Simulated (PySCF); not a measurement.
## Geometry relaxation of C₄H₇Si (charge +1)

C₄H₇Si, charge +1, computed with PBE0-D3(BJ)/def2-SVP geometry optimisation, gas phase (PySCF 2.14.0).

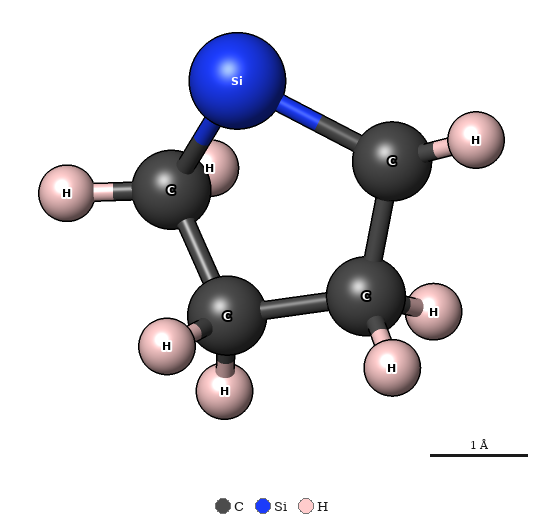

Figure 1. The structure as given in the input (ball-and-stick view, seen at a tilt). Bond lengths as drawn: C–C 1.47 to 1.54 Å, C–H 1.08 to 1.10 Å and C–Si 1.81 to 1.91 Å.

### Input
```
{"job": {"xc": "PBE0", "basis": "def2-SVP", "d3": "d3bj", "grid": 1, "kind": "geom"}, "charge": 1, "multiplicity": 1}
C     -0.120419    -1.408707    -0.242178
Si    -0.228746    -0.038265     1.080558
C      0.746447     1.154531     0.125165
C      1.678731     0.342742    -0.674776
C      1.359339    -1.165389    -0.594297
H     -0.775537    -1.237462    -1.098731
H     -0.289101    -2.419735     0.121597
H      1.009021     2.178714     0.350093
H      1.471121     0.696224    -1.697162
H      2.739988     0.547462    -0.510806
H      1.605030    -1.657709    -1.533995
H      1.979615    -1.608922     0.185964
```

The first line tells a small driver script what to run in PySCF; the rest is the geometry in Å.

Run on 1 CPU thread, shared host.

Command:
```bash
OMP_NUM_THREADS=1 python <driver script> task.json out
```

### What the program printed
```
step   0  E = -445.23613884  max force = 0.016389
step   1  E = -445.24263814  max force = 0.004384
step   2  E = -445.24326425  max force = 0.003596
step   3  E = -445.24337333  max force = 0.000705
step   4  E = -445.24338295  max force = 0.000260
optimisation converged
```

### Trajectory as extended XYZ (Å, eV, eV/Å), 5 frames, from step=0 to step=4
```
12
Properties=species:S:1:pos:R:3:forces:R:3 step=0 energy=-12115.49244
C    -0.1204   -1.4087   -0.2422   -0.2141   0.2134  -0.4171
Si   -0.2288   -0.0383    1.0806    0.4235  -0.5756  -0.1545
C     0.7464    1.1545    0.1252    0.3205  -0.3851  -0.1143
C     1.6787    0.3427   -0.6748   -0.1471  -0.2975   0.8427
C     1.3593   -1.1654   -0.5943   -0.3180   0.4261   0.5032
H    -0.7755   -1.2375   -1.0987   -0.2343   0.0264  -0.3141
H    -0.2891   -2.4197    0.1216   -0.2243  -0.2317   0.3951
H     1.0090    2.1787    0.3501   -0.1096   0.6968  -0.1291
H     1.4711    0.6962   -1.6972   -0.2276   0.3040  -0.4622
H     2.7400    0.5475   -0.5108    0.3760   0.2543  -0.0766
H     1.6050   -1.6577   -1.5340    0.0631  -0.2379  -0.2863
H     1.9796   -1.6089    0.1860    0.2919  -0.1932   0.2133
12
Properties=species:S:1:pos:R:3:forces:R:3 step=1 energy=-12115.66930
C    -0.1612   -1.3585   -0.2662   -0.1465  -0.1043   0.0276
Si    0.0666   -0.2178    1.2474    0.0653  -0.0374  -0.2254
C     0.8706    1.0872    0.2608   -0.0232   0.1810   0.1796
C     1.6791    0.3280   -0.6860    0.1055  -0.0031  -0.2245
C     1.3320   -1.1738   -0.6261    0.0206   0.0085   0.0490
H    -0.8468   -1.0407   -1.0641   -0.0039   0.1063  -0.0101
H    -0.4182   -2.3795    0.0522    0.0413   0.0464   0.0074
H     1.0439    2.1632    0.4066   -0.0560  -0.0946  -0.0220
H     1.3145    0.7456   -1.6654   -0.0268  -0.0151   0.1574
H     2.7622    0.5566   -0.6943   -0.0409   0.0128  -0.0440
H     1.5420   -1.6664   -1.5897    0.0141  -0.0382   0.0786
H     1.9745   -1.6702    0.1217    0.0504  -0.0622   0.0264
12
Properties=species:S:1:pos:R:3:forces:R:3 step=2 energy=-12115.68634
C    -0.1776   -1.3312   -0.2823    0.0100  -0.0767   0.0689
Si    0.1558   -0.2658    1.2591   -0.0045   0.0509   0.0165
C     0.9351    1.0722    0.3049   -0.0859  -0.1265  -0.1221
C     1.6670    0.3165   -0.7172    0.1754   0.1407   0.0744
C     1.3308   -1.1834   -0.6060   -0.1115   0.0841  -0.1849
H    -0.8383   -0.9298   -1.0648    0.0419   0.0313   0.0230
H    -0.4756   -2.3499   -0.0007   -0.0024   0.0030  -0.0113
H     1.1082    2.1443    0.4563    0.0167  -0.0234   0.0233
H     1.1963    0.7242   -1.6509   -0.0174  -0.0393   0.0471
H     2.7406    0.5578   -0.8288   -0.0296  -0.0351  -0.0119
H     1.5589   -1.7191   -1.5424    0.0007  -0.0119   0.0403
H     1.9621   -1.6623    0.1681    0.0066   0.0028   0.0367
12
Properties=species:S:1:pos:R:3:forces:R:3 step=3 energy=-12115.68930
C    -0.1772   -1.3332   -0.2814    0.0190   0.0328  -0.0077
Si    0.1398   -0.2571    1.2543   -0.0132   0.0111  -0.0062
C     0.9214    1.0714    0.2904    0.0213  -0.0085   0.0137
C     1.6780    0.3174   -0.7109   -0.0362  -0.0135   0.0209
C     1.3312   -1.1821   -0.6063    0.0035  -0.0017  -0.0027
H    -0.8305   -0.9248   -1.0663    0.0071  -0.0104   0.0147
H    -0.4772   -2.3516   -0.0043   -0.0014  -0.0168  -0.0093
H     1.0919    2.1431    0.4463    0.0046  -0.0018  -0.0036
H     1.2113    0.7206   -1.6475   -0.0081  -0.0015  -0.0117
H     2.7514    0.5543   -0.8138    0.0111   0.0009  -0.0020
H     1.5636   -1.7227   -1.5375    0.0027  -0.0055  -0.0011
H     1.9582   -1.6615    0.1733   -0.0105   0.0149  -0.0052
12
Properties=species:S:1:pos:R:3:forces:R:3 step=4 energy=-12115.68957
C    -0.1775   -1.3314   -0.2830    0.0044   0.0054  -0.0042
Si    0.1384   -0.2577    1.2548   -0.0004  -0.0040   0.0064
C     0.9277    1.0696    0.2955   -0.0057   0.0045  -0.0074
C     1.6765    0.3170   -0.7117    0.0063  -0.0134  -0.0013
C     1.3300   -1.1817   -0.6076   -0.0005  -0.0003   0.0113
H    -0.8302   -0.9215   -1.0670   -0.0037   0.0005  -0.0003
H    -0.4789   -2.3508   -0.0095    0.0006  -0.0004  -0.0020
H     1.1037    2.1398    0.4543    0.0020   0.0014   0.0024
H     1.2023    0.7202   -1.6450   -0.0024   0.0046   0.0014
H     2.7496    0.5531   -0.8223    0.0003   0.0009  -0.0011
H     1.5641   -1.7243   -1.5371    0.0005  -0.0015  -0.0034
H     1.9557   -1.6584    0.1743   -0.0013   0.0022  -0.0018
```

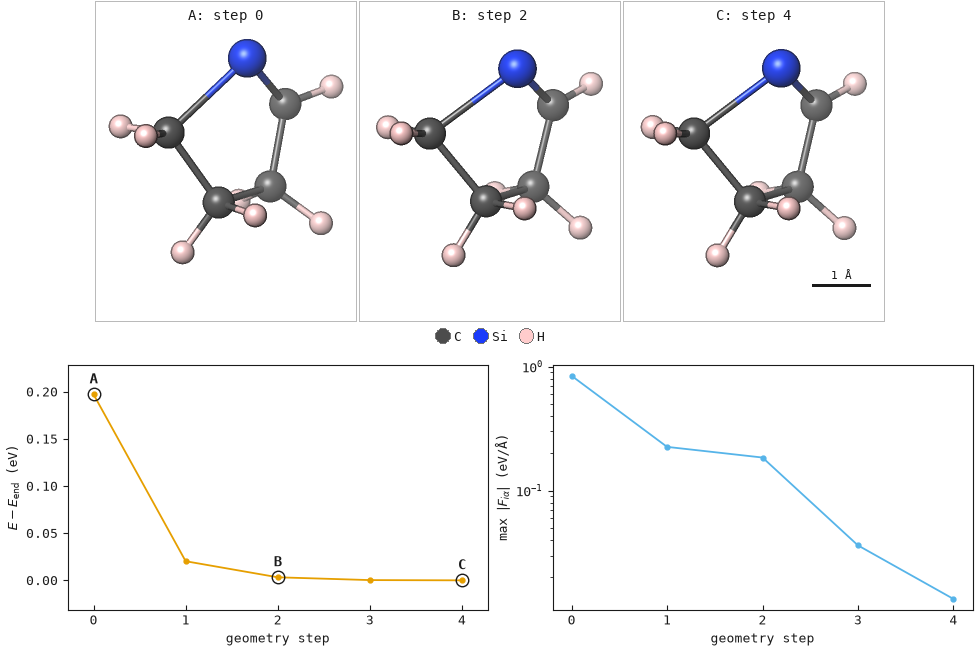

Figure 2. Frames of the relaxation (ball-and-stick view, seen at a tilt) above the curves, on which the letters mark them (steps are counted from 0).

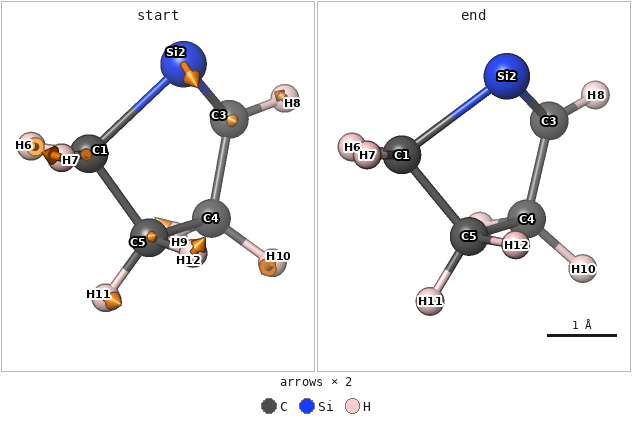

Figure 3. Before (left) and after (right) the relaxation, at one scale (ball-and-stick view, seen at a tilt). The orange arrows give the displacements, magnified 2 times. Si2 moves most after the best rigid fit: 0.27 Å. By element the largest moves are Si 0.27 Å, H 0.22 Å, C 0.10 Å. Among the contacts that change: C4–H9 1.102 → 1.122 Å, C5–H12 1.091 → 1.109 Å, C3–H8 1.081 → 1.096 Å, C3–C4 1.472 → 1.463 Å. Among the angles that change: Si2–C1–C5 95.7° → 87.3°, Si2–C3–H8 130.1° → 134.9°, Si2–C1–H6 113.4° → 117.7°. Over 4 geometry steps the energy falls by 0.197 eV. Largest force component: 0.84 eV/Å at the start, 0.013 eV/Å at the end. (Atoms are counted from 1 in the order of the input.)

### Summary

| quantity | value |
| --- | --- |
| outcome | converged |
| total energy | −445.243383 hartree |
| point group | C1 |
| wall time | 22 s |
| peak memory | 0.52 GiB |

Hardware: one thread of Arm Neoverse V1. The machine was shared with other jobs.
